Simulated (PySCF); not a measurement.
**triplet C5H6: levels of theory compared**

Wanted: a comparison of 6 runs (UBHLYP/6-31G*, UBLYP/6-31G*, UM06-2X/6-31G*, UPBE/6-31G*, UPBE0/6-31G*, USVWN5/6-31G*) of triplet C5H6. 

The results are computed with PySCF 2.14.0.

2 further runs of the same task are left out: 2 set aside as unsound or not needed.

## Step 1: The system as given

C5H6: 11 atoms, total charge 0, spin state triplet. As SMILES of the parent species, `C1=CC2CC12`. The coordinates come from a GFN2-xTB relaxation. That shape belongs to the parent species and isn't relaxed for this state.

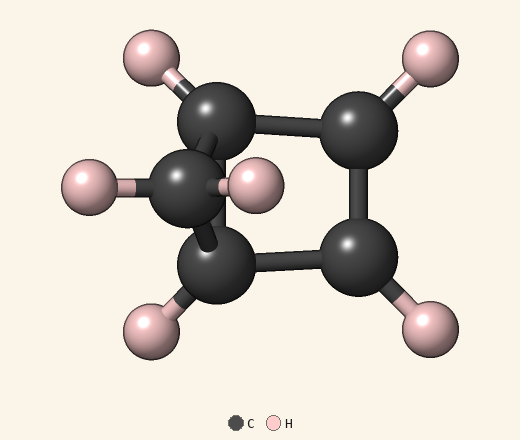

Viewed from a chosen angle; carbon dark grey, hydrogen pink.

## Step 2: A single-point energy at UBHLYP/6-31G(d) (spherical functions) (run 1)

input.py

```python
from pyscf import gto, dft

molecule = gto.M(
    atom='''
C     -0.786060     0.266670    -1.052750
C     -0.834240    -0.933340    -0.479180
C      0.483590    -0.740670     0.241240
C      0.359150     0.502140     1.082050
C      0.537500     0.620810    -0.408060
H     -1.450680     0.841250    -1.669300
H     -1.553130    -1.730000    -0.442170
H      1.262350    -1.469460     0.374090
H     -0.595760     0.750580     1.523930
H      1.211150     0.761550     1.697100
H      1.366120     1.130480    -0.866950
''',
    spin=2,
    basis='6-31g*',
    verbose=3,
    max_memory=1860,
)

ks = dft.UKS(molecule, xc='bhandhlyp')
ks.conv_tol = 1e-10
ks.grids.level = 5
ks.kernel()
if not ks.converged:
    ks = ks.newton().run(ks.mo_coeff, ks.mo_occ)

e_final = ks.e_tot
print('Final energy', e_final)
```

On the command line:

```console
$ OMP_NUM_THREADS=1 python input.py
```

The log of the run:

```text
WARN: HOMO -0.042286079260268 >= LUMO -0.247519428977551

converged SCF energy = -193.76647584458  <S^2> = 2.0097356  2S+1 = 3.0064834
Final energy -193.76647584457956
```

Wall time 40 s (1 thread of Arm Neoverse V2, shared host); peak memory 0.43 GiB.

## Step 3: The energy at UBLYP/6-31G(d) (spherical functions) (run 2)

input.py

```python
from pyscf import gto, dft

molecule = gto.M(
    atom='''
C     -1.485438     0.503933    -1.989409
C     -1.576485    -1.763757    -0.905519
C      0.913853    -1.399663     0.455878
C      0.678695     0.948907     2.044778
C      1.015728     1.173161    -0.771122
H     -2.741388     1.589732    -3.154520
H     -2.934990    -3.269226    -0.835580
H      2.385496    -2.776877     0.706928
H     -1.125823     1.418391     2.879810
H      2.288742     1.439121     3.207054
H      2.581593     2.136298    -1.638298
''',
    spin=2,
    unit='bohr',
    verbose=3,
    max_memory=1860,
    basis='6-31g*',
)

mf = dft.UKS(molecule, xc='blyp')
mf.conv_tol = 1e-10
mf.grids.level = 5
mf.kernel()
if not mf.converged:
    mf = mf.newton().run(mf.mo_coeff, mf.mo_occ)

e_tot = mf.e_tot
print('E = %.10f Eh' % e_tot)
```

On the command line:

```console
$ OMP_NUM_THREADS=1 python input.py
```

The log of the run:

```text
WARN: HOMO -0.0986842670736117 >= LUMO -0.268317060020001

WARN: HOMO 0.0612291908689286 >= LUMO -0.050022467134986

WARN: HOMO -0.0385549400518777 >= LUMO -0.148810936573457

WARN: HOMO -0.0358757171275825 >= LUMO -0.147449782857739

WARN: HOMO -0.0394397426588742 >= LUMO -0.146565043477163

WARN: HOMO -0.0402468508123466 >= LUMO -0.145861799882215

WARN: HOMO -0.0404550348565635 >= LUMO -0.14562895712777

WARN: HOMO -0.0406365414567502 >= LUMO -0.145725020526751

WARN: HOMO -0.0406331511472646 >= LUMO -0.145682501282713

WARN: HOMO -0.0406285093028158 >= LUMO -0.145684743613374

WARN: HOMO -0.0406255401361912 >= LUMO -0.145683159507473

WARN: HOMO -0.0406285450352462 >= LUMO -0.145685464754709

WARN: HOMO -0.0406260912060268 >= LUMO -0.145683604967028

converged SCF energy = -193.77624430319  <S^2> = 2.0042227  2S+1 = 3.0028138
E = -193.7762443032 Eh
```

It took 37 s on 1 thread of Arm Neoverse V2, shared host; peak memory 0.44 GiB.

Run 3 isn't shown in full; the table further down has it.

## Step 4: The energy at UPBE/6-31G(d) (spherical functions) (run 4)

run.py

```python
from pyscf import gto, dft

mol = gto.Mole()
mol.atom = '''
C       -0.786060       0.266670      -1.052750
C       -0.834240      -0.933340      -0.479180
C        0.483590      -0.740670       0.241240
C        0.359150       0.502140       1.082050
C        0.537500       0.620810      -0.408060
H       -1.450680       0.841250      -1.669300
H       -1.553130      -1.730000      -0.442170
H        1.262350      -1.469460       0.374090
H       -0.595760       0.750580       1.523930
H        1.211150       0.761550       1.697100
H        1.366120       1.130480      -0.866950
'''
mol.basis = '6-31g*'
mol.verbose = 3
mol.spin = 2
mol.max_memory = 1860
mol.build()

mf = dft.UKS(mol)
mf.xc = 'pbe'
mf.conv_tol = 1e-10
mf.grids.level = 5
mf.kernel()
if not mf.converged:
    mf = mf.newton().run(mf.mo_coeff, mf.mo_occ)

e_tot = mf.e_tot
print('E = %.10f Eh' % e_tot)
```

On the command line:

```console
$ OMP_NUM_THREADS=1 python run.py
```

The log of the run:

```text
WARN: HOMO -0.104941708049354 >= LUMO -0.275909292837138

WARN: HOMO 0.0490497064870068 >= LUMO -0.0593607376684022

WARN: HOMO -0.0464743124240088 >= LUMO -0.153013497592825

WARN: HOMO -0.044721706247266 >= LUMO -0.152086685995662

WARN: HOMO -0.048604584960211 >= LUMO -0.150874689102838

WARN: HOMO -0.0496471115247399 >= LUMO -0.149937317491947

WARN: HOMO -0.0498990913869588 >= LUMO -0.149633404945494

WARN: HOMO -0.0500683609644836 >= LUMO -0.149710632157841

WARN: HOMO -0.0500620093574704 >= LUMO -0.14966843054383

WARN: HOMO -0.0500605957672673 >= LUMO -0.149674510091892

WARN: HOMO -0.0500570875335109 >= LUMO -0.149672401160502

WARN: HOMO -0.0500603732498384 >= LUMO -0.149674692134293

WARN: HOMO -0.0500579918750597 >= LUMO -0.149673018014523

converged SCF energy = -193.62577034488  <S^2> = 2.0046765  2S+1 = 3.0031161
E = -193.6257703449 Eh
```

Wall time 37 s (1 thread of Arm Neoverse V2, shared host); peak memory 0.44 GiB.

Run 5 isn't shown in full; the table further down has it.

## Step 5: The energy at USVWN5/6-31G(d) (spherical functions) (run 6)

start.xyz

```xyz
11

C     -0.786060     0.266670    -1.052750
C     -0.834240    -0.933340    -0.479180
C      0.483590    -0.740670     0.241240
C      0.359150     0.502140     1.082050
C      0.537500     0.620810    -0.408060
H     -1.450680     0.841250    -1.669300
H     -1.553130    -1.730000    -0.442170
H      1.262350    -1.469460     0.374090
H     -0.595760     0.750580     1.523930
H      1.211150     0.761550     1.697100
H      1.366120     1.130480    -0.866950
```

run.py

```python
from pyscf import gto, dft

mol = gto.M(
    atom='start.xyz',
    basis='6-31g*',
    charge=0,
    max_memory=1860,
    spin=2,
    verbose=3,
)

mf = dft.UKS(mol, xc='svwn')
mf.conv_tol = 1e-10
mf.grids.level = 5
mf.kernel()
if not mf.converged:
    mf = mf.newton().run(mf.mo_coeff, mf.mo_occ)

e_tot = mf.e_tot
print('E(%s) = %.9f' % ('SVWN5', e_tot))
```

On the command line:

```console
$ OMP_NUM_THREADS=1 python run.py
```

The log of the run:

```text
WARN: HOMO -0.111006414300265 >= LUMO -0.281409678673035

WARN: HOMO 0.053128937143184 >= LUMO -0.0670527365412954

WARN: HOMO -0.0463669182847748 >= LUMO -0.16747681470744

WARN: HOMO -0.043208124526434 >= LUMO -0.166902290727446

WARN: HOMO -0.0463625580431284 >= LUMO -0.166609755136865

WARN: HOMO -0.0469944921845915 >= LUMO -0.166312276578964

WARN: HOMO -0.047106251865618 >= LUMO -0.166123441694719

WARN: HOMO -0.0472580632501614 >= LUMO -0.166207421179962

WARN: HOMO -0.0472664187035199 >= LUMO -0.166175320788387

WARN: HOMO -0.0472622731596708 >= LUMO -0.166174381045971

WARN: HOMO -0.0472593339353975 >= LUMO -0.166172308932129

WARN: HOMO -0.0472630961172964 >= LUMO -0.166176070463829

converged SCF energy = -192.06422505427  <S^2> = 2.0028255  2S+1 = 3.0018831
E(SVWN5) = -192.064225054
```

Wall time 22 s (1 thread of Arm Neoverse V2, shared host); peak memory 0.28 GiB.

## Step 6: All runs side by side

| run | level | energy (Eh) | dipole moment (D) | HOMO energy (eV) | ⟨S²⟩ | wall time |
| --- | --- | --- | --- | --- | --- | --- |
| 1 | UBHLYP/6-31G* (spherical functions) | -193.766476 | 0.49 | -3.76 | 2.010 | 40 s |
| 2 | UBLYP/6-31G* (spherical functions) | -193.776244 | 0.71 | -1.11 | 2.004 | 37 s |
| 3 | UM06-2X/6-31G* (spherical functions) | -193.791893 | 0.48 | -3.62 | 2.008 | 95 s |
| 4 | UPBE/6-31G* (spherical functions) | -193.625770 | 0.71 | -1.36 | 2.005 | 37 s |
| 5 | UPBE0/6-31G* (spherical functions) | -193.659653 | 0.59 | -2.68 | 2.008 | 37 s |
| 6 | USVWN5/6-31G* (spherical functions) | -192.064225 | 0.80 | -1.29 | 2.003 | 22 s |

## Step 7: Outcome

| quantity | value |
| --- | --- |
| run 6: total energy | -192.06423 Eh |
| run 6: dipole moment | 0.80 D |
| run 6: HOMO energy (highest over α and β) | -1.29 eV |
| run 6: ⟨S²⟩ | 2.003 |

In words: The dipole moment (its size) runs from 0.48 D (UM06-2X/6-31G*) to 0.80 D (USVWN5/6-31G*). Totals of different functionals can't be ranked against each other. All runs together took 4.5 min, the longest 95 s.
